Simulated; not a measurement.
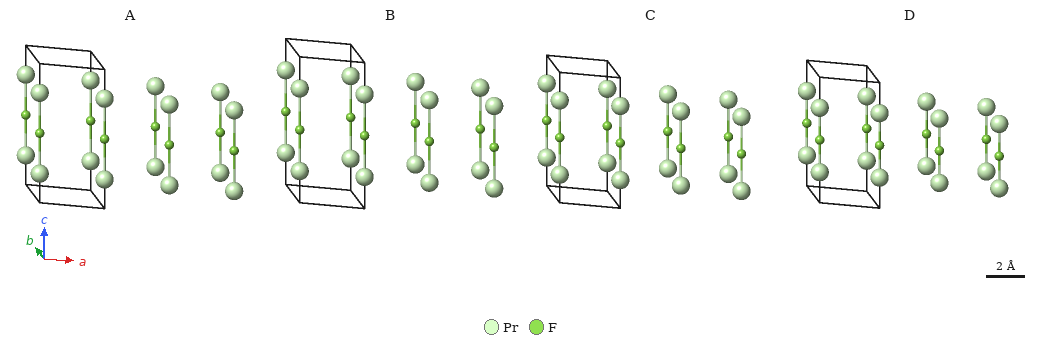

4 geometries from one relaxation of crystalline Pr₂F (a generated structure, set up in P6/mmm) (coarse preliminary run), in shuffled order. The picture is a ball-and-stick view of the cell of the calculation, repeated 3 × 1 × 1 with one cell outlined, seen slightly off an axis.

Theory: DFT PBE, scalar-relativistic, plane waves, PAW; 4f electrons in the core of a trivalent norm-conserving potential. Settings: plane-wave cutoff 660 eV; k-point mesh 6 × 6 × 4; occupations gaussian; smearing width 0.1 eV; no spin polarisation; cell and atoms relaxed; force threshold 0.04 eV/Å; at most 70 steps.

### Put them in the order of the run, from the start to the converged end.

D, C, A, B. They are steps 0, 1, 3, 9, at +6.231 eV per cell of the calculation, +1.044 eV per cell of the calculation, +86.0 meV per cell of the calculation relative to the last. The energy falls by 6.231 eV per cell of the calculation in 7 accepted moves (9 points after the start). Largest force component: 17 eV/Å at the start, 0.0072 eV/Å at the end. The pressure goes from 57.12 to −0.12 GPa. The SCF was repeated twice at an unchanged geometry on a basis and grid sized afresh for the cell, which shifted the energy by 13.2 meV per cell of the calculation at most. The largest moves relative to the cell, 0.21 Å, are those of Pr atoms. F stays in place. The drawn cell changes as follows: a = b 3.356 → 3.635 Å (+8.3 %), c 6.952 → 8.081 Å (+16.3 %); the volume changes by +36.4 %. Some distances before and after: Pr–Pr 3.567 → 4.574 Å, F–Pr 1.783 → 2.287 Å, Pr–Pr 3.356 → 3.635 Å, Pr–Pr 3.385 → 3.507 Å. The space group stays P6/mmm (No. 191).

Cost: the PBE cell relaxation behind this (3 atoms in its input) took 41 s (wall time) on one thread of Arm Neoverse V1, with a peak memory of 0.38 GiB. Launch command: `dft run input.yaml --threads 1 --pin off --max-ram 2560MiB --backend cpu --events-out ev --progress --plain --runs-dir out`. The host was shared with other jobs. The program was a development build.
